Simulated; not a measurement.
# CH5AlO: what the fields show

The calculation's input:

```
crystal:
  periodic: [false, false, false]
  atoms:
    - symbol: C
      position_ang: [-0.319074, 1.880552, 0.025304]
    - symbol: Al
      position_ang: [-0.308910, 1.237374, -2.766953]
    - symbol: O
      position_ang: [-0.097562, 1.058994, -1.084708]
    - symbol: H
      position_ang: [0.622240, 2.036955, 0.570095]
    - symbol: H
      position_ang: [-1.028330, 1.399061, 0.712642]
    - symbol: H
      position_ang: [-0.724283, 2.867495, -0.250072]
    - symbol: H
      position_ang: [0.093014, -0.006295, -3.654078]
    - symbol: H
      position_ang: [-0.883954, 2.613936, -3.317499]
basis:
  gaussian:
    orbitals: def2-TZVPD
hamiltonian:
  xc: pbe0
output:
  forces: true
  orbitals: {seedname: orbitals}
```

Run with:

```sh
dft run input.yaml --threads 1 --pin off --max-ram 2610MiB --events-out events.jsonl --progress --plain --runs-dir runs
```

Geometry: PBE0-D3(BJ)/pcseg-1.

Method: isolated molecule in a Gaussian basis; Kohn-Sham density functional theory, functional PBE0.

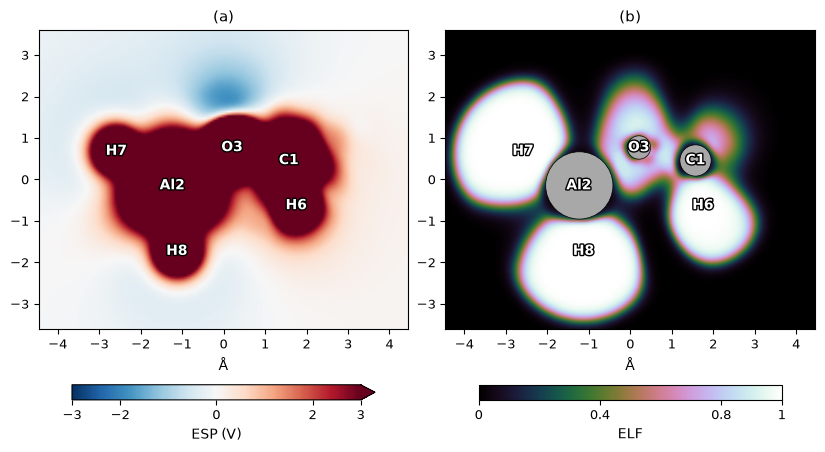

Figure 1. (a) molecular electrostatic potential; (b) electron localisation function on the plane of atoms H7, Al2 and H8. Grey discs cover the atomic cores in the ELF map.

What do the fields say about this system?

The section cuts through C, Al, O and H sites. C–O (1.40 Å): the ELF peaks at about 0.90 between the atoms, as expected for a shared but strongly polarised pair. Al–O (1.70 Å): the ELF peaks at about 0.85 in the valence shell of O, 0.6 Å from its nucleus, and is about 0.35 at the midpoint. C–H (1.10 Å): the ELF climbs to about 1 towards the hydrogen, as it does in any bond to H: an ordinary covalent bond to hydrogen. Al–H (1.58 Å): the ELF climbs to about 1 towards the hydrogen. The ELF also peaks beside O3, away from the bonds: lone-pair regions. In this plane, outside the dense part of the molecule, the potential is most negative (−1.8 V) near O3.

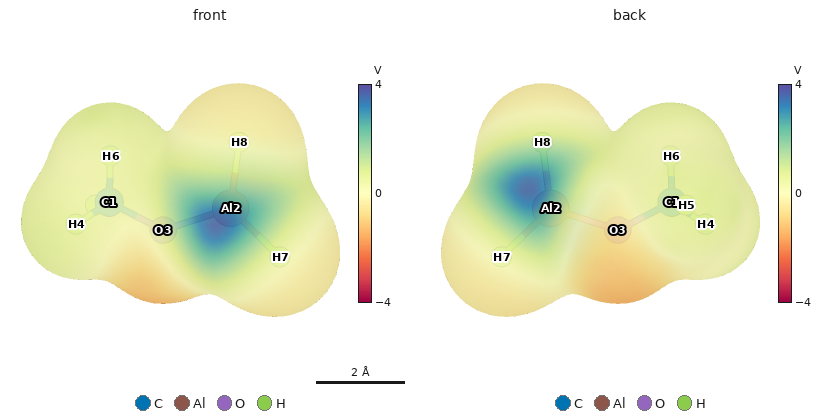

Figure 2. The electrostatic potential painted on the density surface at 0.002 e/bohr³, seen from the front and from behind; the colour scale runs from red (negative) to blue (positive).

Which sites attract a positive test charge, and which a negative one?

A positive charge is drawn to the negative regions and a negative charge to the positive ones. The most negative region (about −1.3 V) lies over O3, the most positive (about +3.5 V) over Al2. O3 is a likely acceptor of a hydrogen bond.

What dipole moment does the calculation give?

Its dipole moment is 0.84 D.

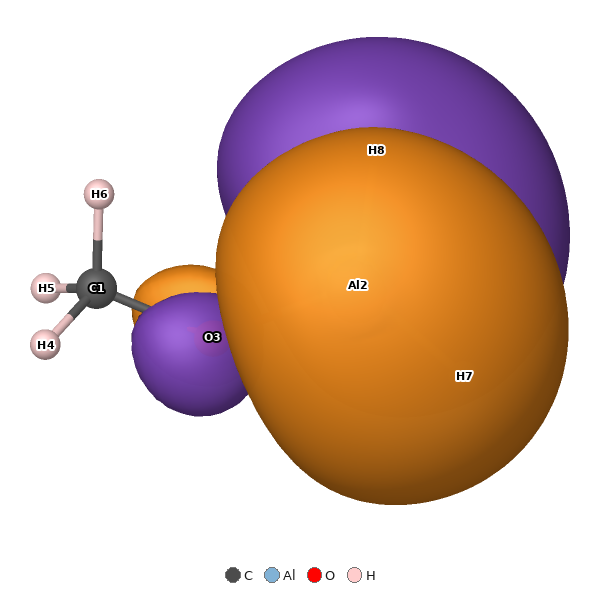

Figure 3. The LUMO at ±0.06 Å⁻³ᐟ² (orange and purple are the two phases), seen at a tilt.

Where does this orbital lie, and at what energy?

Its weight (Hirshfeld) is mainly on Al2 (about 80 %) and H8 (about 5 %). Its energy is −1.05 eV.

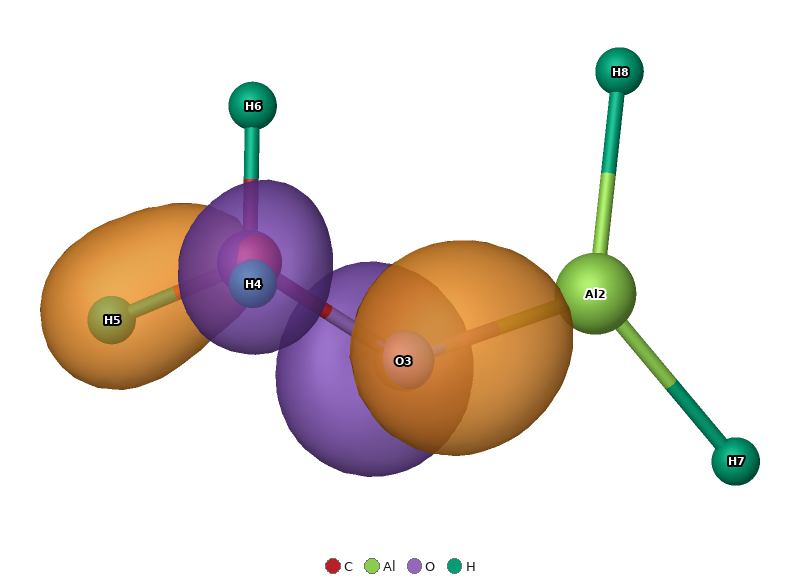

Figure 4. The HOMO−1 at ±0.2 Å⁻³ᐟ² (orange and purple are the two phases), seen at a tilt.

Describe this orbital and give its energy.

Its weight (Hirshfeld) is mainly on O3 (about 55 %), C1 (about 15 %), H4 (about 10 %) and H5 (about 10 %). Its energy is −8.18 eV.

Timing: the run behind this (8 atoms in its input) needed 13 s of wall time on one thread of Intel Xeon at 2.5 GHz (Skylake/Cascade Lake). The host was shared, and the program was a development build.
